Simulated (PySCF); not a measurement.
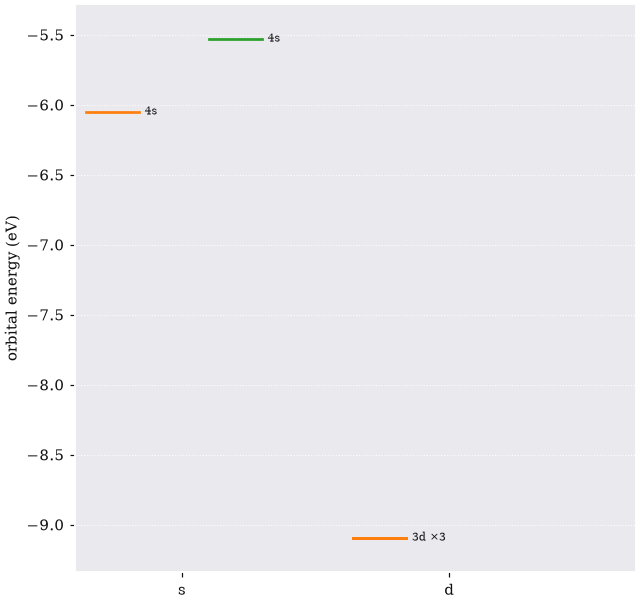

*Orbital energies of the mean field, from the top down to −9.09 eV, by angular momentum, α spin at the left of each column and β at the right; ×n counts the orbitals under one label.*

The highest filled orbital is 4s β at −5.53 eV, the lowest empty one d α at −0.0418 eV.

# Run report: V, atomic calculation

V, configuration 1s2 2s2 2p6 3s2 3p6 3d3 4s2, multiplicity 4. Computed at this level: unrestricted MN15, pcseg-2, non-relativistic, point nucleus (PySCF).

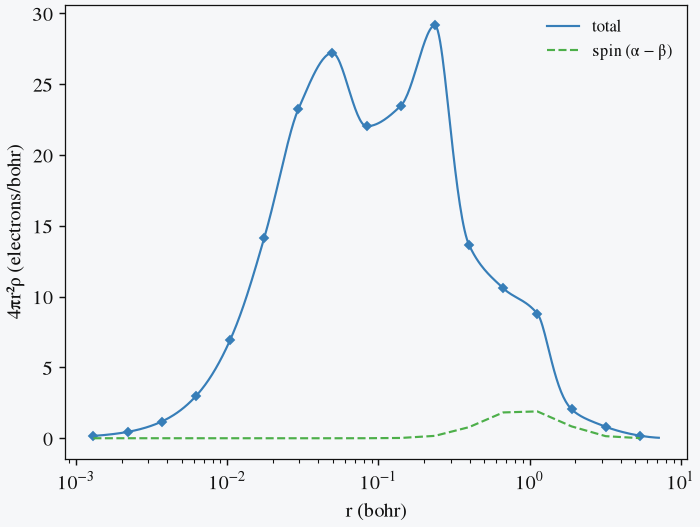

*Spherically averaged radial density 4πr²ρ of the mean field and its spin part; markers are the stored points, which are sparse, and the line is a monotone interpolation between them.*

The largest stored value is 29.2 electrons/bohr at r = 0.24 bohr. Root-mean-square radii of the shells: 2p 0.305, 2s 0.341, 3s 1.04, 3p 1.11, 3d 1.58, 4s 3.75 bohr.

These pictures come from the run below.

## Input file
```python
from pyscf import gto, scf, dft, mp, cc
import basis_set_exchange as bse
mol = gto.M(atom="V 0 0 0", charge=0, spin=3, symmetry="D2h",
            basis=gto.basis.parse(bse.get_basis("pcseg-2", elements=["V"], fmt="nwchem", header=False)))
mf = dft.UKS(mol, xc="MN15")
mf.irrep_nelec = {'Ag': (4, 4), 'B1g': (1, 0), 'B2g': (1, 0), 'B3g': (1, 0), 'B1u': (2, 2), 'B2u': (2, 2), 'B3u': (2, 2)}
mf.kernel()
```

The script is an equivalent of what the driver set up; the driver computed the properties (radii, ⟨L²⟩, response) afterwards. It also set what the script leaves out: max_cycle = 50, level_shift = 0.1, guess = minao. It held the occupations shell by shell, which the script's counts by irreducible representation don't always enforce.

Launched within a batch (the task file carries these settings):
```bash
OMP_NUM_THREADS=1 python <driver script> TASK.json OUT
```

## Log (extracts)
```
damping factor = 0
level_shift factor = 0.1
DIIS = <class 'pyscf.scf.diis.CDIIS'>
diis_start_cycle = 1
diis_space = 10
diis_damp = 0
SCF conv_tol = 1e-09
SCF conv_tol_grad = None
number electrons alpha = 13  beta = 10
irrep_nelec {'Ag': (4, 4), 'B1g': (1, 0), 'B2g': (1, 0), 'B3g': (1, 0), 'Au': (0, 0), 'B1u': (2, 2), 'B2u': (2, 2), 'B3u': (2, 2)}
XC functionals = MN15
    H. S. Yu, X. He, S. L. Li, and D. G. Truhlar.,  Chem. Sci. 7, 5032-5051 (2016)
    H. S. Yu, X. He, S. L. Li, and D. G. Truhlar.,  Chem. Sci. 7, 5032-5051 (2016)
alpha HOMO (B2g) = -0.162320453132905  LUMO (Ag) = -0.162320453132897

WARN: HOMO -0.162320453132905 >= LUMO -0.162320453132913

cycle= 1 E= -943.953405975312  delta_E= -0.403  |g|= 0.098  |ddm|= 1.16
alpha HOMO (Ag) = -0.223630656130927  LUMO (Ag) = -0.00182431433830421
  HOMO = -0.204489438524  LUMO = -0.0018243143383  gap/eV = 5.51480
cycle= 2 E= -943.956328386669  delta_E= -0.00292  |g|= 0.0232  |ddm|= 0.118
alpha HOMO (Ag) = -0.223743686794363  LUMO (Ag) = -0.00877717445633738
  HOMO = -0.204568776275  LUMO = -0.00877717445634  gap/eV = 5.32776
cycle= 3 E= -943.956554455628  delta_E= -0.000226  |g|= 0.0143  |ddm|= 0.028
alpha HOMO (Ag) = -0.221995611674048  LUMO (Ag) = -0.00104080059655166
  HOMO = -0.202847647488  LUMO = -0.00104080059655  gap/eV = 5.49144
cycle= 4 E= -943.956617290941  delta_E= -6.28e-05  |g|= 0.00123  |ddm|= 0.0166
alpha HOMO (Ag) = -0.222206973189945  LUMO (Ag) = -0.00133879998105812
  HOMO = -0.203045958484  LUMO = -0.00133879998106  gap/eV = 5.48873
cycle= 5 E= -943.956619032072  delta_E= -1.74e-06  |g|= 0.000211  |ddm|= 0.00557
alpha HOMO (Ag) = -0.222290622332972  LUMO (Ag) = -0.0015331820568415
  HOMO = -0.203155314372  LUMO = -0.00153318205684  gap/eV = 5.48642
cycle= 6 E= -943.956619163377  delta_E= -1.31e-07  |g|= 5.23e-05  |ddm|= 0.00186
alpha HOMO (Ag) = -0.22229143392421  LUMO (Ag) = -0.00153031606292371
  HOMO = -0.203160985752  LUMO = -0.00153031606292  gap/eV = 5.48665
cycle= 7 E= -943.956619171752  delta_E= -8.37e-09  |g|= 1.3e-05  |ddm|= 0.00051
alpha HOMO (Ag) = -0.222293657398858  LUMO (Ag) = -0.00153753377655473
  HOMO = -0.203163990101  LUMO = -0.00153753377655  gap/eV = 5.48654
cycle= 8 E= -943.956619172188  delta_E= -4.36e-10  |g|= 2.49e-06  |ddm|= 0.000119
converged SCF energy = -943.956619172188  <S^2> = 3.7502025  2S+1 = 4.0001013
```

## Results in brief

- outcome: converged
- total energy: −943.956619 hartree
- kinetic energy: 942.683059 hartree
- ⟨S²⟩: 3.750
- ⟨L²⟩: 12.00
- SCF iterations: 8
- hardware: 1 thread of Arm Neoverse N1, 23 GiB of memory available, shared host
- wall time: 3.9 s

## Notes

Caveats: level shift left on, which raises the virtual orbital energies.
